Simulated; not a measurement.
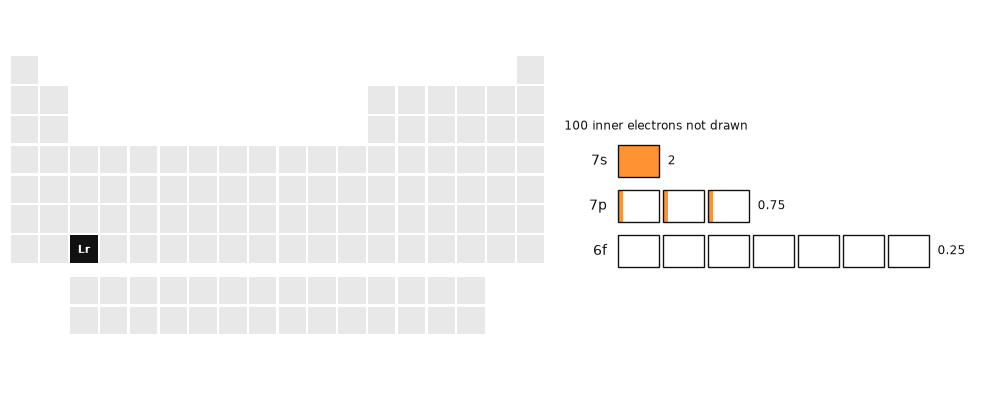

Left, the place of lawrencium in the periodic table; right, the outer shells as the input fills them: a box for each of the 2l + 1 orbitals, shaded by the share of the shell that is filled, with the electron count at the right.

Atomic calculation, with input and output: Lr

System: Lr, configuration [Rn] 5f14 7s2 7p0.75 6f0.25.
Method: scalar-relativistic Kohn-Sham, SCAN, spin-polarised, spherical densities, finite nucleus (a radial solver).

The input:
```
Z 103
configuration [Rn] 5f14 7s2 7p0.75 6f0.25
relativity scalar-relativistic
functional scan,scan
spin polarised
nucleus finite rms 5.9465 fm
c 137.035999084
```

Energies in input and log are in hartree, lengths in bohr (the nuclear radius in fm).

Log:
```
1s      1   1.0000       -5655.90508773
2s      1   1.0000       -1108.16478245
2p      1   3.0000        -877.57365282
3s      1   1.0000        -290.07019960
3p      1   3.0000        -227.46934215
3d      1   5.0000        -182.31228902
4s      1   1.0000         -78.90390930
4p      1   3.0000         -58.52506678
4d      1   5.0000         -41.23711469
4f      1   7.0000         -24.13103581
5s      1   1.0000         -18.54017419
5p      1   3.0000         -11.99880614
5d      1   5.0000          -6.02521189
5f      1   7.0000          -0.69749628
6s      1   1.0000          -2.93952593
6p      1   3.0000          -1.51632021
7s      1   1.0000          -0.49856954
7p      1   0.7500          -0.27163488
6f      1   0.2500          -0.15773120
1s      2   1.0000       -5655.89730406
2s      2   1.0000       -1108.16100566
2p      2   3.0000        -877.56843334
3s      2   1.0000        -290.07668812
3p      2   3.0000        -227.47789276
3d      2   5.0000        -182.31904129
4s      2   1.0000         -78.90677073
4p      2   3.0000         -58.52740862
4d      2   5.0000         -41.23949923
4f      2   7.0000         -24.13841492
5s      2   1.0000         -18.58702377
5p      2   3.0000         -12.06970975
5f      2   7.0000          -1.18972540
6p      2   3.0000          -1.42129317
7s      2   1.0000          -1.46865465
7p      2   0.0000          -0.25131105
6f      2   0.0000          -0.03425543
Etot 3545332059166.25
Ekin 115366337.4301816
Encl -458805802.4326744
Eh 3545890754413.1245
Exc -215255781.87228078
err 461197951.6646454
it 27
```

Outcome:

```tsv
quantity	value
outcome	not converged
total energy	3545332059166.2500 hartree
kinetic energy	115366337.4302 hartree
electron–nucleus energy	−458805802.4327 hartree
Hartree energy	3545890754413.1245 hartree
exchange–correlation energy	−215255781.8723 hartree
SCF iterations	27
hardware	1 CPU thread, shared host
wall time	1.3 s
```

What went wrong:

The run did not meet its convergence test in 27 iterations, so its last values are not results.
